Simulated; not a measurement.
# The stack of 1T-PtSe2 under 1T-ZrS2, shifted by a third of the diagonal between two gates, part 3 of 3

Aim: screening and gap of the neutral stack of 1T-PtSe2 under 1T-ZrS2, shifted by a third of the diagonal between oppositely charged gates.

Plane-wave DFT, PBE-D3(BJ), built-in PAW (the session's first sound run).

So far, gap along the path (eV): step 3 (gated layer, displacement field 0) 0.441; step 4 (displacement field 0.543 V/nm) 0.472; step 5 (displacement field 1.09 V/nm) 0.503; step 6 (displacement field 2.17 V/nm) 0.565.

## (7) Gated layer, displacement field 4.34 V/nm

input.yaml

```yaml
crystal:
  lattice:
    - [3.6777649384, 0.0, 0.0]
    - [-1.8388824692, 3.1850378658, 0.0]
    - [0.0, 0.0, 46.9870302308]
  atoms:
    - { symbol: Se, position: [0.6666666667, 0.3333333333, 0.4096875224] }
    - { symbol: Pt, position: [0.0, 0.0, 0.438239574] }
    - { symbol: Se, position: [0.3333333333, 0.6666666667, 0.466648484] }
    - { symbol: S, position: [0.0, 0.0, 0.5288920549] }
    - { symbol: Zr, position: [0.3333333333, 0.6666666667, 0.5595834948] }
    - { symbol: S, position: [0.6666666667, 0.3333333333, 0.5903124776] }
  periodic: [true, true, false]
  symmetry: { detect: true }
kpoints:
  mp_grid: { grid: [24, 24, 1] }
  band_path:
    path: [[0, 0, 0], [0.5, 0, 0], [0.33333333, 0.33333333, 0], [0, 0, 0]]
    npoints: 16
hamiltonian:
  xc: pbe
  dispersion: d3bj
scf:
  occupations: { method: fermi_dirac, width: 0.02585 }
  convergence: { dr2_threshold: 1.0e-10 }
output:
  forces: true
  eigenvalues: true
  dos: { projected: true, e_range: [-3, 3], de: 0.01 }
  write_potential: true
  write_density: true
  volumetric_format: npy
  elf: true
external_charges:
  - { charge: 0, barrier: 10, axis: 3, height: 30.737, sigma: 0.25 }
  - { charge: -0.028113, axis: 3, height: 32.237, sigma: 0.5 }
  - { charge: 0, barrier: 10, axis: 3, height: 16.25, sigma: 0.25 }
  - { charge: 0.028113, axis: 3, height: 14.75, sigma: 0.5 }
```

Launch:

```bash
dft run input.yaml --threads 4 --pin off --max-ram 6144MiB --backend cpu --events-out ev --progress --plain --runs-dir out
```

Numbers of over 12 decimals in the logs are rounded to 6 here.

The program printed:

```text
[...]
Crystal: 6 atoms, lattice volume = 550.398 Å³
Basis set: ecut = 420 eV, 10741 PW (Γ), exchange–correlation on 50×50×640 points (8 copies of the dense FFT grid, shifted against one another)
Bands: 45, of which v1, the nominal top of the filled ones, is band 37 counted from 1 (36 counted from 0)
Symmetry: 6 space group operations
[...]
k-points: 61 of 576 (time reversal used)
[...]
--- Band table (eV; the first three rows and the last of 61) ---
  k-point 0: bands = [... 33 lower, -6.2455, -6.0509, -5.8071, -5.8071, -4.5224, -4.5224, -3.5298, -2.8557, ... 4 higher]
  k-point 1: bands = [... 33 lower, -6.3010, -6.0730, -5.8046, -5.7754, -4.4922, -4.4547, -3.5050, -2.9994, ... 4 higher]
  k-point 2: bands = [... 33 lower, -6.4420, -6.1187, -5.8028, -5.7213, -4.4478, -4.2792, -3.4749, -3.3007, ... 4 higher]
  k-point 60: bands = [... 33 lower, -7.7755, -7.7707, -6.8348, -6.7482, -4.1260, -4.1121, -3.7710, -3.0445, ... 4 higher]
[key lines of the parts left out:]
SCF converged after 17 iterations
Free energy (F): -29456.834216 eV
Fermi energy:    -5.337808 eV
```

Run time: 1.8 min. Hardware: 4 threads of Arm Neoverse V2, shared host; peak memory 1.8 GiB.

The gap, the smaller of path and mesh, is 0.691 eV.

## (8) The series together

This step: plane-wave DFT, PBE-D3(BJ), built-in PAW; response to a displacement field between two gates.

The potential behind each gate is read from every run and counted from the uncharged case.

Numbers from this step:

* electrostatic distance between the gates: 7.756 Å
* geometric distance between the gates: 17.49 Å

Electron's potential behind the upper gate less behind the lower, less the value without field. Table of step of the electron's potential energy between the gates by displacement field D/eps0:

```csv
displacement field D/eps0 (V/nm),step of the electron's potential energy between the gates (eV)
0.00,0
0.54,0.419
1.09,0.839
2.17,1.68
4.34,3.37
```

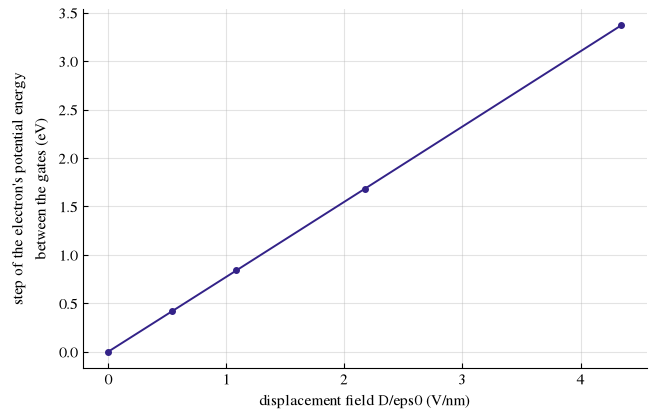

Step of the electron's potential energy between the gates against displacement field D/eps0.

The smaller of the gaps on the path and on the k-mesh, counted as 0 under 0.03 eV. Gap against displacement field D/eps0:

```csv
displacement field D/eps0 (V/nm),gap (eV)
0.00,0.441
0.54,0.472
1.09,0.503
2.17,0.565
4.34,0.691
```

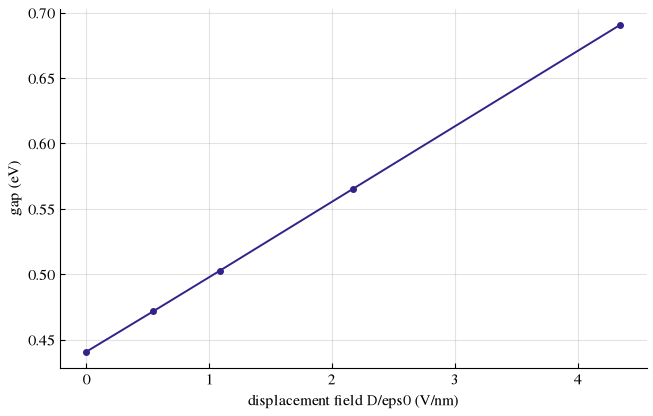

Gap, plotted against displacement field D/eps0.

By hand: 4.34 V/nm over the 17.49 Å between the sheets would give 7.59 V in vacuum; the run has 3.37 V, as over 7.75 Å.

## (9) A changed input

This step: plane-wave DFT, PBE-D3(BJ), built-in PAW, but for the change named below.

A run with a changed input: it repeats the earlier run at 0.543 V/nm with hamiltonian.pseudopotentials to kind: paw_fr, magnetization to noncollinear: true, spin_orbit: true, scf.mixing.algorithm to broyden, scf.mixing.beta to 0.5 and accuracy to medium.

input.yaml, the sections that differ from step 7:

```yaml
hamiltonian:
  xc: pbe
  dispersion: d3bj
  pseudopotentials: { kind: paw_fr }
scf:
  occupations: { method: fermi_dirac, width: 0.02585 }
  convergence: { dr2_threshold: 1.0e-10 }
  mixing: { algorithm: broyden, beta: 0.5 }
output:
  forces: true
  eigenvalues: true
  write_potential: true
  write_density: true
  volumetric_format: npy
external_charges:
  - { charge: 0, barrier: 10, axis: 3, height: 30.737, sigma: 0.25 }
  - { charge: -0.003514, axis: 3, height: 32.237, sigma: 0.5 }
  - { charge: 0, barrier: 10, axis: 3, height: 16.25, sigma: 0.25 }
  - { charge: 0.003514, axis: 3, height: 14.75, sigma: 0.5 }
magnetization:
  noncollinear: true
  spin_orbit: true
accuracy: medium
# crystal, kpoints: as in step 7
```

The program printed:

```text
[...]
non-collinear run that drives no moment, with spin-orbit: no starting moment large enough to seed its density (crystal.atoms[].spin), no starting occupations that ask for one, no magnetisation constraint and no magnetic field, so the semilocal B_xc is pinned to zero
Crystal: 6 atoms, lattice volume = 550.398 Å³
Basis set: ecut = 420 eV, 10741 PW (Γ), exchange–correlation on 50×50×640 points (8 copies of the dense FFT grid, shifted against one another)
Bands: 90, of which v1, the nominal top of the filled ones, is band 74 counted from 1 (73 counted from 0)
Symmetry: 6 space group operations + 6 with time reversal
[...]
k-points: 61 of 576 (time reversal used)
Projection manifold: j_resolved (fully-relativistic pseudo-atomic orbitals)
[...]
SCF iter   1: F=—  HF=-29494.575922 eV  |F-HF|=—  |Δ(HF+E_count)|=         —  Δρ=3.48e-2  dr2=2.43e1  dr2_m=0.00e0 (ungated)  ethr=3.10e-3  |M|=0.00e0 ∫|m|=0.00e0 μB  |m|>n=0.0e0 m-floor=0.0e0 τ_xc=0.0e0  β_m=0.50  ⟨swp⟩=12.1  Hψ=38396  notcnv=0  defer=216
[...]
spin=Noncollinear: LDOS preconditioning applied to the charge; magnetization (m_x, m_y, m_z) channels mix plain (no charge-response kernel on spin).
SCF iter   2: F=—  HF=-29493.024121 eV  |F-HF|=—  |Δ(HF+E_count)|=    1.55e0  Δρ=1.59e-2  dr2=4.86e0  dr2_m=0.00e0 (ungated)  ethr=3.10e-3  |M|=0.00e0 ∫|m|=0.00e0 μB  |m|>n=0.0e0 m-floor=0.0e0 τ_xc=0.0e0  β_m=0.50  ⟨swp⟩=3.0  Hψ=9826  notcnv=0  defer=388  κ⁻¹=1.0e0(r=1)
[...]
SCF iter  19: F=-29492.688097 eV  HF=-29492.688097 eV  |F-HF|=9.57e-10  |Δ(HF+E_count)|=  6.80e-10  Δρ=1.00e-8  dr2=5.35e-13  dr2_m=0.00e0 (ungated)  ethr=1.00e-12  |M|=0.00e0 ∫|m|=0.00e0 μB  |m|>n=0.0e0 m-floor=0.0e0 τ_xc=0.0e0  ⟨swp⟩=6.2  Hψ=27018  notcnv=0
SCF 1 converged in 19 iterations: F = -29492.688097 eV  dr2 = 5.35e-13
[...]
SCF converged after 19 iterations
Stability not checked: this state was not tested for a lower state beside it, because the mixer in use, unlike msr1, does not test its closes by its own steps (another_mixer; see scf.mixing.algorithm and scf.lower_state_search)
an eigenvalue changed by more than its tolerance at an iteration that met the thresholds in force, so the SCF went on 2 times: the last check was not made
the last check of whether an eigenvalue changes by more than its tolerance under the output density was not made (no_room)
Magnetization: |M| = 0.0000 μB,  M = (+0.0000, +0.0000, +0.0000) μB
Absolute magnetization: 0.0000 μB (∫|m|)
  site 0: m = (+0.0000, +0.0000, +0.0000) μB, |m| = 0.0000 μB  (R = 1.04 Å)
  site 1: m = (+0.0000, +0.0000, +0.0000) μB, |m| = 0.0000 μB  (R = 1.03 Å)
  site 2: m = (+0.0000, +0.0000, +0.0000) μB, |m| = 0.0000 μB  (R = 1.03 Å)
  site 3: m = (+0.0000, +0.0000, +0.0000) μB, |m| = 0.0000 μB  (R = 1.06 Å)
  site 4: m = (+0.0000, +0.0000, +0.0000) μB, |m| = 0.0000 μB  (R = 1.06 Å)
  site 5: m = (+0.0000, +0.0000, +0.0000) μB, |m| = 0.0000 μB  (R = 1.06 Å)
Free energy (F): -29492.688097 eV
[...]
Internal energy: -29492.688056 eV  (E = F + TS)
E sigma→0 (E₀):  -29492.688077 eV
Entropy (-TS):   -0.000041 eV (-0.007 meV/atom)
Fermi energy:    -5.243637 eV
[...]
--- Forces (eV/Å), atoms and charges each counted from 1 ---
  atom   1  Se    -0.00000000     0.00000000     0.01526199
  atom   2  Pt     0.00000000    -0.00000000     0.00440708
  atom   3  Se     0.00000000    -0.00000000     0.01285089
  atom   4  S      0.00000000     0.00000000    -0.00518309
  atom   5  Zr     0.00000000     0.00000000     0.01632619
  atom   6  S      0.00000000    -0.00000000    -0.02641534
  external charge   1     0.00000000     0.00000000     0.01851009
  external charge   2     0.00000000     0.00000000    -0.00009558
  external charge   3     0.00000000     0.00000000    -0.03575658
  external charge   4     0.00000000     0.00000000     0.00009488
  max |Σ_I F_I| component, the external charges' with the atoms': 5.19e-7 eV/Å
--- Band table (eV; the first three rows and the last of 61) ---
  k-point 0: bands = [... 70 lower, -5.7105, -5.7105, -5.4330, -5.4330, -4.6066, -4.6066, -4.6017, -4.6017, ... 12 higher]
  k-point 1: bands = [... 70 lower, -5.7672, -5.6527, -5.4317, -5.4306, -4.5746, -4.5736, -4.5366, -4.5364, ... 12 higher]
  k-point 2: bands = [... 70 lower, -5.8048, -5.6100, -5.4332, -5.4273, -4.5311, -4.5287, -4.3615, -4.3612, ... 12 higher]
  k-point 60: bands = [... 70 lower, -6.7209, -6.6458, -6.5216, -6.4822, -4.0166, -3.9978, -3.9422, -3.9223, ... 12 higher]
```

Elapsed: 15 min, on 4 threads; peak memory 5.6 GiB; 59 min of CPU time.

Numbers from this step:

| Property | Result |
| --- | --- |
| gap along the path | 0.3295 eV |
| smallest direct gap along the path | 0.8264 eV |
| gap, the smaller of path and mesh | 0.3295 eV |
| potential beyond the upper barrier and gate, less the barrier, from the Fermi level | 5.566 eV |

The electronic bands at the labelled points (eV, zero at the Fermi level of the run, which the smearing sets inside the gap):

```csv
point,band 71,band 72,band 73,band 74,band 75,band 76,band 77,band 78
Γ,-0.47,-0.47,-0.19,-0.19,0.64,0.64,0.64,0.64
M,-1.98,-1.98,-1.79,-1.79,0.15,0.15,2.06,2.06
K,-1.48,-1.40,-1.28,-1.24,1.23,1.25,1.30,1.32
Γ,-0.47,-0.47,-0.19,-0.19,0.64,0.64,0.64,0.64
```

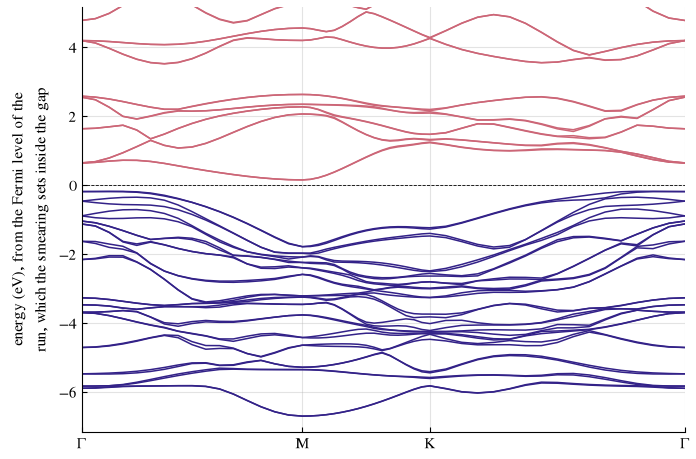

Electronic bands along the path; lines of filled and empty bands in two colours.

```csv
quantity,this run,earlier run,difference
gap along the path (eV),0.3295,0.4716,-0.14
smallest direct gap along the path (eV),0.8264,1.014,-0.19
"potential beyond the upper barrier and gate, less the barrier, from the Fermi level (eV)",5.566,5.634,-0.068
```

What moves beyond 0.01 in its unit (for the dipole 0.5 % and 5e-5 e·Å): smallest direct gap along the path (-0.188 eV), gap along the path (-0.142 eV) and potential beyond the upper barrier and gate, less the barrier, from the Fermi level (-0.0679 eV).

## (10) Summary of results

```
gap with uncharged gates                 : 0.441 eV
electrostatic distance between the gates : 7.76 Å
geometric distance between the gates     : 17.5 Å
gap at 4.34 V/nm                         : 0.691 eV
```

In words: The gap goes from 0.44 to 0.69 eV at 4.3 V/nm. The layers screen the field: the voltage is that of a vacuum gap 9.7 Å narrower than the real distance. The gates are charged sheets behind model barriers, not atoms. Gaps are the smaller of those on the path and on the mesh; band edges between these points would make them smaller still. Spin-orbit coupling enters in a check alone.

[Logs are printed without paths, hosts, clocks, repeated set-up lines and the standing remarks that a program may print on its own settings, such as how far it seeks lower states.]

[Hosts, paths, dates, database ids (printed as entryN), source tags and the programs' standing remarks are cut or masked in the printed files.]

[Maps of the electrostatic potential energy from the program leave out the sawtooth potential of an applied field or a dipole correction, so their vacuum need not be flat; planar profiles and work functions include it.]
